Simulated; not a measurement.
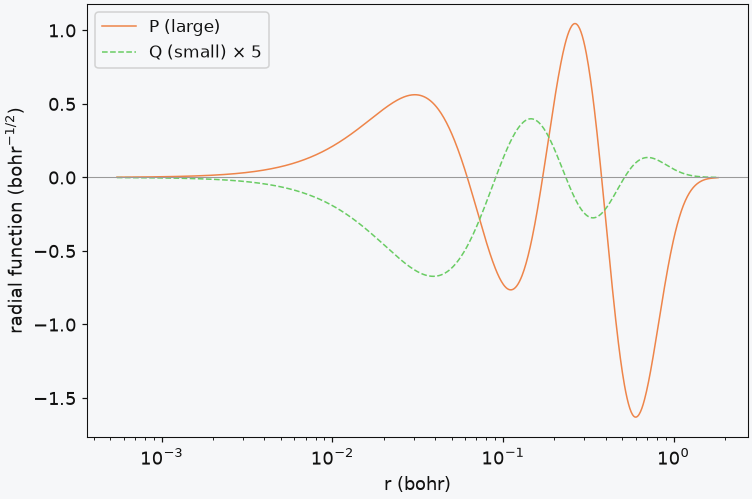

System: the uranium ion U⁴⁰⁺, configuration [Kr] 4d10 5s2 5p4 (open shells shared over both j by 2j + 1). All numbers are computed, not measured: Dirac Kohn-Sham, BLYP, spin-unpolarised, spherical densities, point nucleus (the in-house radial solver).

The plot shows the large and small radial components of one occupied spinor.

> Which spinor (n, l, j) is it?

It is 5p3/2. The spinor has κ = −2: the large component has l = 1 and 3 radial nodes (r = 0.0619, 0.171 and 0.379 bohr), the small one has l = 2. The small component carries 0.18 % of the norm; ⟨r⟩ = 0.591 bohr and the eigenvalue is −1378 eV. The nodes of P give n − l − 1 and its extent picks the shell; Q has as many nodes as P for κ < 0 and one more for κ > 0.

The run behind this took 0.13 s on one thread (processor not recorded).
